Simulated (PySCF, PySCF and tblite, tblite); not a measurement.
# C₅H₁₂BNO: a path driven as rotation about a bond, and NMR exchange

Aim: the barrier and rate of rotation about a bond in C₅H₁₂BNO (`CB(C)NCCC=O`), and what it does to NMR lines.

Computed with tblite 0.8.0 (tight binding) and PySCF 2.14.0 (DFT, with response routines of our own); each step states its level. Atoms count from 0 throughout.

### 1 The molecule as given

20 atoms, charge 0, multiplicity 1; geometry from: force field or distance geometry start.

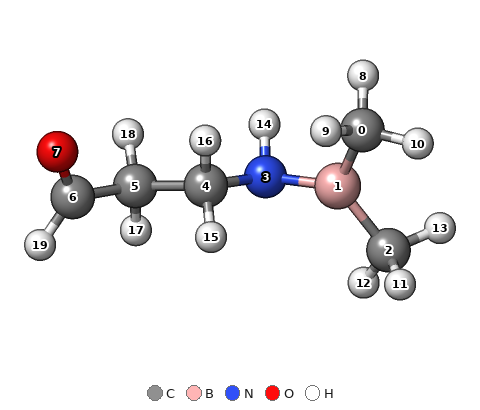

The starting geometry (carbon grey, boron pink, nitrogen blue, oxygen red, hydrogen white), atoms numbered.

### 2 GFN2-xTB relaxation, start minimum

Job settings and geometry (Å):

```
{"job": {"xc": "GFN2-xTB", "basis": "xTB", "kind": "relax"}, "charge": 0, "multiplicity": 1}
C     -2.058400     1.235100    -0.327900
B     -1.507600    -0.035100     0.432000
C     -2.428600    -1.308900     0.665900
N     -0.092500    -0.026100     1.030700
C      0.921700     0.039200    -0.009300
C      2.310200    -0.139900     0.589500
C      3.375600    -0.110900    -0.471900
O      3.591300     0.908100    -1.105200
H     -2.009400     2.119900     0.340800
H     -1.467000     1.425100    -1.233400
H     -3.125800     1.067800    -0.626500
H     -2.742400    -1.722200    -0.320300
H     -1.897000    -2.082600     1.244400
H     -3.339100    -1.004300     1.225700
H     -0.016300     0.827400     1.643000
H      0.755700    -0.767000    -0.753800
H      0.874400     1.031200    -0.528500
H      2.358600    -1.120000     1.123600
H      2.515500     0.672700     1.333600
H      3.975800    -0.998800    -0.653700
```

On the command line:

```console
$ OMP_NUM_THREADS=1 python ens_run.py task.json out
```

One launch serves the whole session.

Output:

```text
step      E/eV     max force
  0    -680.19988    2.157
  1    -680.34228    2.175
  2    -680.40349    0.816
  3    -680.43347    0.323
  4    -680.44805    0.243
  5    -680.45189    0.224
  6    -680.45946    0.166
  7    -680.46349    0.124
  8    -680.46621    0.127
  9    -680.46770    0.105
 10    -680.46913    0.098
 11    -680.47029    0.102
 12    -680.47114    0.069
 13    -680.47173    0.058
 14    -680.47232    0.068
 15    -680.47300    0.071
 16    -680.47366    0.067
 17    -680.47425    0.047
 18    -680.47489    0.060
 19    -680.47570    0.084
 20    -680.47662    0.097
 21    -680.47751    0.074
 22    -680.47840    0.063
 23    -680.47961    0.093
 24    -680.48183    0.162
 25    -680.48625    0.278
 26    -680.49527    0.430
 27    -680.50565    0.925
 28    -680.53039    0.645
 29    -680.58690    0.685
 30    -680.66490    0.778
 31    -680.70201    1.128
 32    -680.78200    1.047
 33    -680.86559    0.599
 34    -680.93998    0.574
 35    -680.98352    0.672
 36    -681.02047    0.550
 37    -681.05225    0.455
 38    -681.07567    0.620
 39    -681.10446    0.442
 40    -681.12755    0.383
 41    -681.16769    0.451
 42    -681.18574    0.500
 43    -681.22034    0.347
 44    -681.24200    0.353
 45    -681.26475    0.356
 46    -681.28600    0.447
 47    -681.30470    0.464
 48    -681.31995    0.431
 49    -681.33088    0.297
 50    -681.34163    0.233
 51    -681.34983    0.226
 52    -681.35637    0.229
 53    -681.36177    0.196
 54    -681.36782    0.212
 55    -681.37497    0.234
 56    -681.38204    0.196
 57    -681.38868    0.209
 58    -681.39584    0.260
 59    -681.40531    0.279
 60    -681.41546    0.239
 61    -681.42414    0.214
 62    -681.43083    0.175
 63    -681.43715    0.177
 64    -681.44367    0.180
 65    -681.44888    0.268
 66    -681.45182    0.234
 67    -681.45453    0.111
 68    -681.45739    0.092
 69    -681.46031    0.142
 70    -681.46445    0.158
 71    -681.46812    0.149
 72    -681.47121    0.171
 73    -681.47403    0.112
 74    -681.47721    0.139
 75    -681.48105    0.172
 76    -681.48561    0.165
 77    -681.48913    0.190
 78    -681.49198    0.186
 79    -681.49429    0.100
 80    -681.49674    0.175
 81    -681.49794    0.165
 82    -681.49938    0.117
 83    -681.50024    0.077
 84    -681.50114    0.060
 85    -681.50190    0.071
 86    -681.50245    0.061
 87    -681.50291    0.049
 88    -681.50346    0.051
 89    -681.50415    0.054
 90    -681.50492    0.100
 91    -681.50564    0.064
 92    -681.50629    0.117
 93    -681.50708    0.064
 94    -681.50818    0.052
 95    -681.50914    0.057
 96    -681.50984    0.054
 97    -681.51070    0.065
 98    -681.51186    0.077
 99    -681.51333    0.080
100    -681.51483    0.124
101    -681.51613    0.093
102    -681.51707    0.228
103    -681.51859    0.089
104    -681.52054    0.134
105    -681.52236    0.111
106    -681.52410    0.092
107    -681.52627    0.099
108    -681.52943    0.111
109    -681.53215    0.175
110    -681.53406    0.127
111    -681.53537    0.093
112    -681.53654    0.097
113    -681.53764    0.067
114    -681.53863    0.067
115    -681.53916    0.050
116    -681.53945    0.048
117    -681.53968    0.045
118    -681.53992    0.056
119    -681.54016    0.051
120    -681.54039    0.035
121    -681.54063    0.045
122    -681.54094    0.046
123    -681.54129    0.060
124    -681.54163    0.037
125    -681.54190    0.070
126    -681.54217    0.039
127    -681.54245    0.053
128    -681.54275    0.031
129    -681.54289    0.020
130    -681.54298    0.036
131    -681.54304    0.038
132    -681.54314    0.045
133    -681.54325    0.034
134    -681.54336    0.038
135    -681.54349    0.034
136    -681.54368    0.038
137    -681.54392    0.038
138    -681.54418    0.039
139    -681.54438    0.031
140    -681.54452    0.028
141    -681.54463    0.023
142    -681.54476    0.025
143    -681.54491    0.027
144    -681.54508    0.030
145    -681.54525    0.025
146    -681.54544    0.025
147    -681.54563    0.027
148    -681.54584    0.036
149    -681.54609    0.049
150    -681.54647    0.045
151    -681.54702    0.056
152    -681.54773    0.055
153    -681.54847    0.070
154    -681.54913    0.098
155    -681.54967    0.109
156    -681.55028    0.052
157    -681.55080    0.068
158    -681.55113    0.064
159    -681.55148    0.045
160    -681.55200    0.079
161    -681.55243    0.064
162    -681.55280    0.105
163    -681.55312    0.049
164    -681.55337    0.040
165    -681.55383    0.042
166    -681.55409    0.051
167    -681.55446    0.040
168    -681.55472    0.031
169    -681.55486    0.035
170    -681.55502    0.025
171    -681.55514    0.029
172    -681.55524    0.033
173    -681.55532    0.026
174    -681.55546    0.026
175    -681.55559    0.031
176    -681.55573    0.037
177    -681.55592    0.037
178    -681.55617    0.044
179    -681.55643    0.035
180    -681.55662    0.040
181    -681.55685    0.034
182    -681.55713    0.039
183    -681.55753    0.040
184    -681.55802    0.036
185    -681.55860    0.065
186    -681.55926    0.082
187    -681.56004    0.079
188    -681.56054    0.078
189    -681.56093    0.101
190    -681.56157    0.039
191    -681.56190    0.055
192    -681.56237    0.060
193    -681.56263    0.059
194    -681.56295    0.036
195    -681.56318    0.033
196    -681.56343    0.033
197    -681.56361    0.046
198    -681.56375    0.034
199    -681.56384    0.023
200    -681.56395    0.018
201    -681.56402    0.015
202    -681.56407    0.015
203    -681.56411    0.010
204    -681.56414    0.009
205    -681.56417    0.009
206    -681.56419    0.009
207    -681.56421    0.011
208    -681.56422    0.009
209    -681.56423    0.007
210    -681.56424    0.007
211    -681.56425    0.006
212    -681.56426    0.007
213    -681.56427    0.008
214    -681.56429    0.009
215    -681.56431    0.010
216    -681.56433    0.016
217    -681.56436    0.020
218    -681.56440    0.019
219    -681.56445    0.016
220    -681.56450    0.021
221    -681.56455    0.018
222    -681.56460    0.020
223    -681.56466    0.019
224    -681.56472    0.017
225    -681.56478    0.017
226    -681.56484    0.017
227    -681.56489    0.023
228    -681.56494    0.026
229    -681.56499    0.023
230    -681.56504    0.022
231    -681.56510    0.021
232    -681.56517    0.022
233    -681.56524    0.020
234    -681.56530    0.019
235    -681.56535    0.016
236    -681.56540    0.018
237    -681.56545    0.016
238    -681.56549    0.016
239    -681.56552    0.012
240    -681.56554    0.009
241    -681.56556    0.009
242    -681.56557    0.008
243    -681.56558    0.006
244    -681.56558    0.005
245    -681.56559    0.005
246    -681.56559    0.004
247    -681.56559    0.003
```

Relaxing gained 1.366 eV and moved the atoms by 1.30 Å on average (rms).

### 3 Relaxed scan, rotation

Job settings and geometry (Å):

```
{"job": {"xc": "GFN2-xTB", "basis": "xTB", "coordinate": [["t", [0, 1, 3, 4], 0.25], ["t", [0, 1, 3, 14], 0.25], ["t", [2, 1, 3, 4], 0.25], ["t", [2, 1, 3, 14], 0.25]], "kind": "drive"}, "charge": 0, "multiplicity": 1}
C     -2.584007     1.312227     0.481405
B     -1.429017     0.277987     0.138035
C     -1.703464    -1.288445     0.189011
N     -0.177971     0.767420    -0.214150
C      1.018995     0.030338    -0.536035
C      2.061659     0.127196     0.594404
C      3.245766    -0.749444     0.324864
O      4.390723    -0.397126     0.336870
H     -2.274668     2.352248     0.398949
H     -3.440425     1.173232    -0.175811
H     -2.953026     1.161064     1.494427
H     -1.553296    -1.750692    -0.785777
H     -1.034213    -1.795407     0.882569
H     -2.719461    -1.519029     0.497707
H     -0.020809     1.765588    -0.221304
H      0.752582    -1.015854    -0.693364
H      1.460443     0.418421    -1.461664
H      1.592515    -0.218361     1.519565
H      2.389735     1.159237     0.730784
H      2.972791    -1.799922     0.098051
```

Output:

```text
point  coordinate     E/eV
  0     14.000     -681.51494
  1     28.200     -681.37026
  2     42.600     -681.15605
  3     57.500     -680.88567
  4     73.300     -680.65183
  5     89.600     -680.52339
  6    106.500     -680.65047
  7    122.300     -680.91809
  8    137.000     -681.17536
  9    151.400     -681.37472
 10    165.600     -681.49642
 11    179.900     -681.54484
```

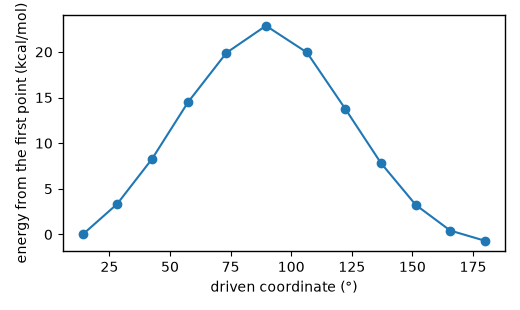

Energy along the scan.

### 4 Nudged elastic band, leg 1

Changed since step 3:

```diff
@@ -1,2 +1,2 @@
-{"job": {"xc": "GFN2-xTB", "basis": "xTB", "coordinate": [["t", [0, 1, 3, 4], 0.25], ["t", [0, 1, 3, 14], 0.25], ["t", [2, 1, 3, 4], 0.25], ["t", [2, 1, 3, 14], 0.25]], "kind": "drive"}, "charge": 0, "multiplicity": 1}
+{"job": {"xc": "GFN2-xTB", "basis": "xTB", "kind": "neb"}, "charge": 0, "multiplicity": 1}
 C     -2.584007     1.312227     0.481405
```

Output:

```text
image   E - E0 / eV
  0       0.0000
  1       0.1313
  2       0.4543
  3       1.0538
  4       0.4227
  5       0.0573
  6       0.0001
```

The run did not converge, so its numbers are no properties of the molecule.

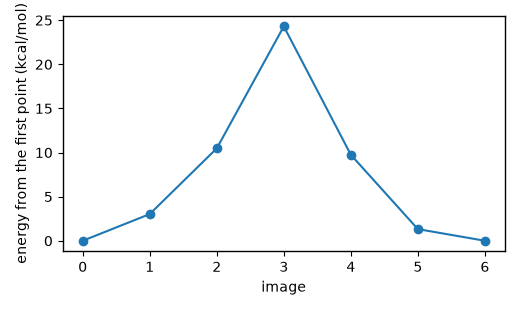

Energy along the band.

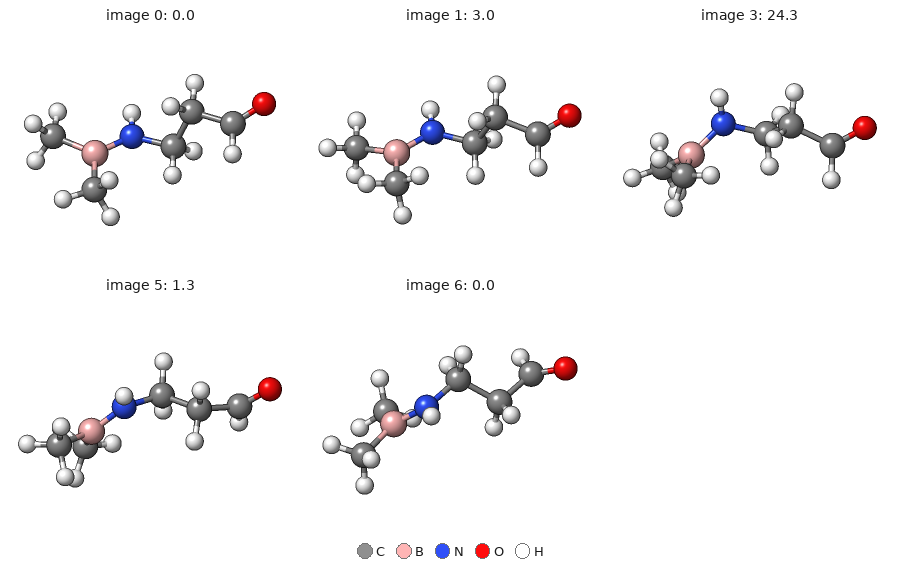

Images along the band, with energies in kcal/mol.

### 5 Saddle search, leg 1

Job settings and geometry (Å):

```
{"job": {"xc": "GFN2-xTB", "basis": "xTB", "kind": "saddle"}, "charge": 0, "multiplicity": 1}
C     -2.568271     0.987804    -0.607095
B     -1.392994     0.300113     0.190695
C     -1.622402    -1.124563     0.846484
N     -0.131402     1.043051     0.265425
C      1.038609     0.606830    -0.448141
C      2.035957    -0.234338     0.397378
C      3.057063    -0.832880    -0.512478
O      4.211178    -0.509625    -0.582837
H     -2.587152     2.064300    -0.460166
H     -2.379281     0.834804    -1.670398
H     -3.556199     0.588335    -0.395856
H     -2.234713    -1.767960     0.218963
H     -0.719644    -1.670596     1.108280
H     -2.186084    -0.981061     1.769308
H      0.108183     1.431525     1.165766
H      0.706894     0.015063    -1.305077
H      1.578908     1.483652    -0.828477
H      1.483919    -1.031258     0.897324
H      2.517173     0.404938     1.139613
H      2.640260    -1.608132    -1.188711
```

Output:

```text
step      E/eV     max force
  0    -680.52339   0.0843
  1    -680.52811   0.0720
  2    -680.53205   0.1809
  3    -680.53025   0.0432
  4    -680.53340   0.0529
  5    -680.53626   0.1177
  6    -680.53468   0.0325
  7    -680.53634   0.0399
  8    -680.53789   0.0699
  9    -680.53925   0.0759
 10    -680.54057   0.0544
 11    -680.54265   0.0672
 12    -680.54455   0.0839
 13    -680.54646   0.0615
 14    -680.54870   0.0987
 15    -680.55117   0.0811
 16    -680.55376   0.1270
 17    -680.55639   0.2169
 18    -680.55515   0.0904
 19    -680.55667   0.0883
 20    -680.55843   0.1111
 21    -680.56038   0.0911
 22    -680.56172   0.1103
 23    -680.56186   0.2060
 24    -680.56256   0.0363
 25    -680.56287   0.1222
 26    -680.56295   0.0255
 27    -680.56334   0.0349
 28    -680.56371   0.0354
 29    -680.56411   0.0455
 30    -680.56409   0.0883
 31    -680.56430   0.0227
 32    -680.56445   0.0217
 33    -680.56460   0.0304
 34    -680.56473   0.0260
 35    -680.56479   0.0384
 36    -680.56492   0.0114
 37    -680.56495   0.0195
 38    -680.56498   0.0083
 39    -680.56499   0.0088
 40    -680.56500   0.0017
lowest wavenumbers (cm-1): -254.0 44.9 49.9 58.3 100.8 134.4
```

Point group C1; 1 imaginary mode, 254i cm⁻¹, carried by H14, C0, N3, C2. It was not shown to link both ends.

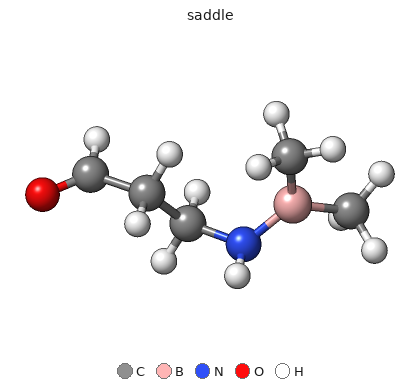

The saddle point.

### 6 Saddle search, leg 1

Job settings and geometry (Å):

```
{"job": {"xc": "GFN2-xTB", "basis": "xTB", "kind": "saddle"}, "charge": 0, "multiplicity": 1}
C     -2.556438     0.999388    -0.652441
B     -1.402490     0.301899     0.171272
C     -1.666746    -1.096902     0.873429
N     -0.123863     1.012390     0.270270
C      1.051222     0.617827    -0.464588
C      2.050819    -0.215578     0.385937
C      3.067900    -0.858741    -0.498287
O      4.214793    -0.521487    -0.605140
H     -2.476586     2.082970    -0.624442
H     -2.482109     0.715629    -1.701982
H     -3.552813     0.715527    -0.322652
H     -2.346892    -1.717283     0.293582
H     -0.766015    -1.675879     1.066946
H     -2.149655    -0.936711     1.837550
H      0.122952     1.271203     1.216369
H      0.738955     0.036840    -1.336416
H      1.579301     1.510344    -0.824271
H      1.495218    -0.990904     0.915371
H      2.541894     0.442250     1.105197
H      2.660553    -1.692780    -1.105705
```

Output:

```text
step      E/eV     max force
  0    -680.51175   0.0224
  1    -680.52214   0.0836
  2    -680.51498   0.0230
  3    -680.51863   0.0337
  4    -680.52220   0.0352
  5    -680.52512   0.0382
  6    -680.52775   0.0314
  7    -680.53087   0.0600
  8    -680.53364   0.1249
  9    -680.53228   0.0307
 10    -680.53374   0.0266
 11    -680.53582   0.0674
 12    -680.53469   0.0220
 13    -680.53590   0.0250
 14    -680.53694   0.0576
 15    -680.53627   0.0157
 16    -680.53688   0.0127
 17    -680.53766   0.0260
 18    -680.53852   0.0289
 19    -680.53938   0.0139
 20    -680.54050   0.0166
 21    -680.54163   0.0117
 22    -680.54308   0.0555
 23    -680.54227   0.0091
 24    -680.54309   0.0177
 25    -680.54388   0.0228
 26    -680.54464   0.0158
 27    -680.54564   0.0306
 28    -680.54659   0.0391
 29    -680.54753   0.0391
 30    -680.54872   0.0577
 31    -680.55003   0.0525
 32    -680.55152   0.0986
 33    -680.55077   0.0376
 34    -680.55166   0.0445
 35    -680.55254   0.0504
 36    -680.55352   0.0410
 37    -680.55471   0.0657
 38    -680.55596   0.0754
 39    -680.55728   0.0674
 40    -680.55863   0.1095
 41    -680.56024   0.0804
 42    -680.56041   0.1905
 43    -680.56111   0.0579
 44    -680.56197   0.0691
 45    -680.56281   0.0715
 46    -680.56361   0.0446
 47    -680.56395   0.0625
 48    -680.56341   0.1437
 49    -680.56421   0.0125
 50    -680.56427   0.0617
 51    -680.56431   0.0071
 52    -680.56443   0.0150
 53    -680.56454   0.0172
 54    -680.56463   0.0232
 55    -680.56472   0.0214
 56    -680.56483   0.0192
 57    -680.56490   0.0308
 58    -680.56493   0.0085
 59    -680.56493   0.0329
 60    -680.56497   0.0030
lowest wavenumbers (cm-1): -253.5 44.8 47.7 54.1 100.9 134.3
```

Point group C1; 1 imaginary mode, 254i cm⁻¹, carried by H14, C0, N3, C2. It was not shown to link both ends.

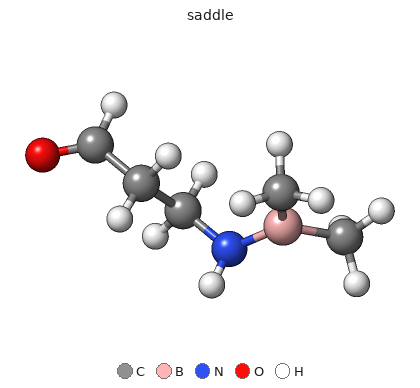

The saddle point.

### 7 Saddle search, other pyramid

Job settings and geometry (Å):

```
{"job": {"xc": "GFN2-xTB", "basis": "xTB", "kind": "saddle"}, "charge": 0, "multiplicity": 1}
C     -2.617643     0.939463    -0.578566
B     -1.359732     0.375554     0.189553
C     -1.486701    -0.947631     1.055560
N     -0.109715     1.138956     0.069288
C      0.040360     2.473705     0.580905
C     -0.660812     3.586147    -0.254405
C     -0.420541     4.917724     0.372718
O      0.234317     5.806716    -0.099370
H     -3.002238     1.804868    -0.039143
H     -2.356189     1.302964    -1.569465
H     -3.435698     0.230313    -0.671993
H     -1.335366    -1.813297     0.409089
H     -0.763143    -1.022749     1.864394
H     -2.481000    -1.061689     1.481504
H      0.312697     1.055350    -0.846466
H     -0.361614     2.490789     1.597160
H      1.108850     2.710004     0.630883
H     -1.731763     3.384152    -0.266290
H     -0.271463     3.578708    -1.274024
H     -0.885482     5.024601     1.374384
```

Output:

```text
step      E/eV     max force
  0    -680.49855   0.4189
  1    -680.53480   0.2381
  2    -680.55643   0.1444
  3    -680.55861   0.2803
  4    -680.55927   0.1057
  5    -680.56178   0.1268
  6    -680.56314   0.0636
  7    -680.56338   0.1530
  8    -680.56369   0.0281
  9    -680.56422   0.0429
 10    -680.56445   0.0584
 11    -680.56477   0.0282
 12    -680.56483   0.0438
 13    -680.56475   0.0503
 14    -680.56494   0.0088
 15    -680.56468   0.0527
 16    -680.56499   0.0175
 17    -680.56499   0.0041
lowest wavenumbers (cm-1): -254.0 43.3 46.9 54.3 100.9 133.9
```

Point group C1; 1 imaginary mode, 254i cm⁻¹, carried by H14, C2, N3, C0. It was not shown to link both ends.

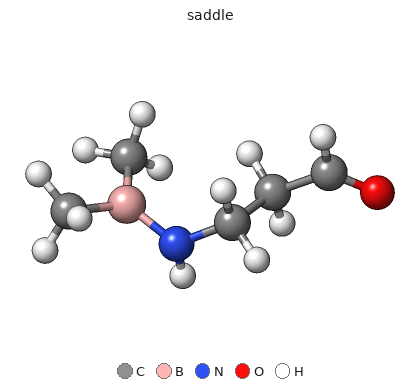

The saddle point.

### 8 Shieldings, start: PBE0/pcSseg-1

Job settings and geometry (Å):

```
{"job": {"kind": "nmr", "xc": "PBE0", "basis": "pcSseg-1", "pop": false}, "charge": 0, "multiplicity": 1}
C     -2.584007     1.312227     0.481405
B     -1.429017     0.277987     0.138035
C     -1.703464    -1.288445     0.189011
N     -0.177971     0.767420    -0.214150
C      1.018995     0.030338    -0.536035
C      2.061659     0.127196     0.594404
C      3.245766    -0.749444     0.324864
O      4.390723    -0.397126     0.336870
H     -2.274668     2.352248     0.398949
H     -3.440425     1.173232    -0.175811
H     -2.953026     1.161064     1.494427
H     -1.553296    -1.750692    -0.785777
H     -1.034213    -1.795407     0.882569
H     -2.719461    -1.519029     0.497707
H     -0.020809     1.765588    -0.221304
H      0.752582    -1.015854    -0.693364
H      1.460443     0.418421    -1.461664
H      1.592515    -0.218361     1.519565
H      2.389735     1.159237     0.730784
H      2.972791    -1.799922     0.098051
```

Output:

```text
coarse grid: 16104 points
cycle   1  E = -351.9469178549  dE =  8.880e-01  |g| = 8.719e-01  |ddm| = 3.769e+00
cycle   2  E = -351.5821299195  dE =  3.648e-01  |g| = 1.623e+00  |ddm| = 2.151e+00
cycle   3  E = -352.1015986487  dE = -5.195e-01  |g| = 2.311e-01  |ddm| = 1.608e+00
cycle   4  E = -352.1133262814  dE = -1.173e-02  |g| = 5.479e-02  |ddm| = 2.120e-01
cycle   5  E = -352.1139452717  dE = -6.190e-04  |g| = 1.254e-02  |ddm| = 4.873e-02
cycle   6  E = -352.1139736653  dE = -2.839e-05  |g| = 5.484e-03  |ddm| = 1.152e-02
cycle   7  E = -352.1139795203  dE = -5.855e-06  |g| = 1.353e-03  |ddm| = 4.315e-03
final grid: 153912 points
cycle   8  E = -352.1673234469  dE = -3.350e-05  |g| = 1.425e-02  |ddm| = 3.014e-02
cycle   9  E = -352.1672399010  dE =  8.355e-05  |g| = 2.542e-02  |ddm| = 2.646e-02
cycle  10  E = -352.1673636852  dE = -1.238e-04  |g| = 3.313e-03  |ddm| = 1.816e-02
cycle  11  E = -352.1673660112  dE = -2.326e-06  |g| = 1.681e-04  |ddm| = 2.423e-03
cycle  12  E = -352.1673660159  dE = -4.651e-09  |g| = 1.092e-04  |ddm| = 2.861e-04
cycle  13  E = -352.1673660183  dE = -2.445e-09  |g| = 3.050e-05  |ddm| = 9.605e-05
cycle  14  E = -352.1673660185  dE = -1.905e-10  |g| = 8.436e-06  |ddm| = 2.730e-05
converged SCF energy = -352.1673660185

GIAO shielding tensors (ppm)
atom      isotropic    diamagn.    paramagn.     s11        s22        s33       span
  0 C      177.546     252.405     -74.859    168.329    169.279    195.031     26.702
  1 B       56.678     192.392    -135.714     22.874     34.557    112.603     89.730
  2 C      186.196     253.709     -67.513    179.105    189.305    190.176     11.071
  3 N      135.083     323.002    -187.919     39.168    178.909    187.172    148.005
  4 C      144.425     246.937    -102.512    123.858    141.256    168.160     44.302
  5 C      132.009     250.446    -118.438    102.360    126.814    166.852     64.491
  6 C      -17.331     249.007    -266.338   -112.626    -31.400     92.033    204.659
  7 O     -382.312     391.183    -773.495  -1028.900   -463.410    345.374   1374.274
  8 H       31.775      31.763       0.011     27.442     30.493     37.389      9.948
  9 H       31.133      29.750       1.383     27.394     29.114     36.890      9.496
 10 H       31.155      30.374       0.781     27.663     29.082     36.720      9.057
 11 H       31.356      32.152      -0.797     26.849     29.832     37.387     10.537
 12 H       31.443      33.105      -1.663     26.818     30.448     37.062     10.244
 13 H       31.242      30.839       0.403     26.887     29.813     37.026     10.139
 14 H       27.594      35.237      -7.643     20.851     29.342     32.588     11.737
 15 H       27.953      33.751      -5.798     23.890     29.146     30.824      6.934
 16 H       28.703      31.396      -2.694     23.978     27.912     34.218     10.240
 17 H       29.383      31.876      -2.492     26.785     29.091     32.275      5.490
 18 H       29.330      31.441      -2.111     26.497     29.117     32.376      5.879
 19 H       21.768      27.401      -5.633     19.611     20.015     25.678      6.067
```

Run time: 96 s. Hardware: 1 thread of Intel Xeon at 2.50GHz, shared host; peak memory 0.8 GiB.

Key values: HOMO -7.36 eV, LUMO -0.80 eV; dipole 1.66 D.

(Continued in part 2 of 2.)
